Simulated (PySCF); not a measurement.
## Spin–spin coupling calculation of GaF₃

The run: spin–spin coupling calculation of GaF₃, SMILES [F][Ga]([F])[F]. Method and program: LDA/def2-TZVPP indirect spin-spin coupling, non-relativistic, gas phase (PySCF 2.14.0).

The geometry comes from this level: GFN2-xTB. Figures and captions count atoms from 1; the log counts them from 0 in places.

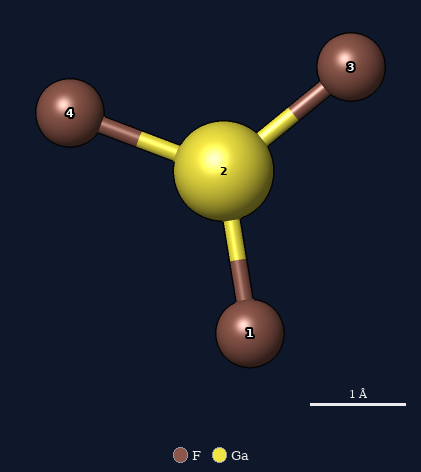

Fig. 1: The structure as given in the input (ball-and-stick view, seen on its broad side; atoms are numbered from 1 in the order of the input). Sticks mark near contacts. Bond lengths as drawn: F–Ga 1.73 Å.

**Input file**
```
{"job": {"kind": "j", "xc": "LDA", "basis": "def2-TZVPP"}, "charge": 0, "multiplicity": 1}
F     -1.069374    -1.358749    -0.027557
Ga     0.002642     0.001571    -0.005781
F      1.716926    -0.248516     0.006825
F     -0.639961     1.610467     0.003659
```

The first line tells a small driver script what to run in PySCF; the rest is the geometry in Å.

Command:
```bash
OMP_NUM_THREADS=1 python <driver script> task.json out
```

**Log**
```
coarse grid: 23320 points
cycle   1  E = -2219.4588384734  dE = -1.195e-01  |g| = 1.517e+00  |ddm| = 2.035e+00
cycle   2  E = -2217.8716120072  dE =  1.587e+00  |g| = 3.651e+00  |ddm| = 2.622e+00
cycle   3  E = -2219.7209491373  dE = -1.849e+00  |g| = 3.923e-01  |ddm| = 2.045e+00
cycle   4  E = -2219.7372981243  dE = -1.635e-02  |g| = 1.366e-01  |ddm| = 2.192e-01
cycle   5  E = -2219.7392663326  dE = -1.968e-03  |g| = 2.094e-02  |ddm| = 4.357e-02
cycle   6  E = -2219.7393517207  dE = -8.539e-05  |g| = 4.198e-03  |ddm| = 1.841e-02
cycle   7  E = -2219.7393536656  dE = -1.945e-06  |g| = 2.201e-03  |ddm| = 2.249e-03
final grid: 48104 points
cycle   8  E = -2219.7392450535  dE =  4.253e-06  |g| = 6.057e-03  |ddm| = 3.865e-03
cycle   9  E = -2219.7392082883  dE =  3.677e-05  |g| = 1.646e-02  |ddm| = 1.037e-02
cycle  10  E = -2219.7392507630  dE = -4.247e-05  |g| = 2.831e-04  |ddm| = 7.630e-03
cycle  11  E = -2219.7392507717  dE = -8.692e-09  |g| = 5.409e-05  |ddm| = 1.200e-04
cycle  12  E = -2219.7392507720  dE = -3.897e-10  |g| = 2.152e-05  |ddm| = 3.681e-05
```

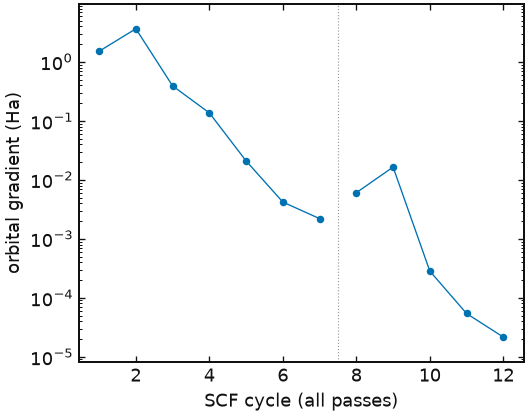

Fig. 2: Convergence of the self-consistent field: orbital gradient against the SCF cycle. The dotted line marks the change from a coarse to the final integration grid. The first 7 cycles use a coarse grid, the final grid takes over at cycle 8, and the field converges after 12 cycles in all.

```
converged SCF energy = -2219.7392507720

Indirect spin-spin couplings (Hz)
  i      j    bonds     total        FC       PSO       DSO        SD
  0 F    2 F    2   -290.597   -98.996  -223.822    -3.259    35.480
  0 F    3 F    2   -290.332   -98.912  -223.730    -3.263    35.572
  2 F    3 F    2   -289.849   -98.683  -223.568    -3.268    35.670
```

**Results in brief**

```csv
quantity,value
outcome,converged
total energy,−2219.739251 hartree
HOMO,−9.95 eV
LUMO,−3.84 eV
dipole moment,0.00 D
hardware,"1 CPU thread, shared host"
wall time,7.2 s
peak memory,0.39 GiB
```

Settings chosen away from the usual ones: LDA/def2-TZVPP. Spin–orbit coupling is left out, which matters for the heavy atoms.

Hardware: one thread of Arm Neoverse V1. The machine was shared with other jobs.
